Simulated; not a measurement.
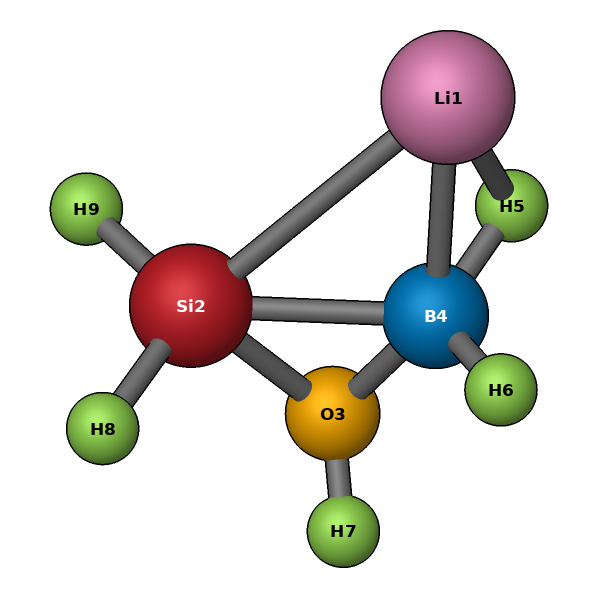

The questions are on Mulliken charges. State: charge +1, singlet. Computed geometry: PBE0-D4/def2-TZVP optimisation. No frequency run is at hand to confirm it as a minimum. Properties computed with RKS PBE0-D4/def2-TZVP.

Give the Mulliken charges atom by atom.

| atom | value (e) |
| --- | --- |
| Li1 | 0.84 |
| Si2 | 0.13 |
| O3 | −0.29 |
| B4 | −0.33 |
| H5 | 0.03 |
| H6 | 0.09 |
| H7 | 0.39 |
| H8 | 0.07 |
| H9 | 0.07 |

Mulliken values depend strongly on the basis set and can even reverse the polarity of a bond.

Run time: the PBE0-D4/def2-TZVP run behind this (9 atoms in its input) took 43 s (wall time) on 2 threads of Arm Neoverse V2. The host was shared with other jobs. The program was a development build.
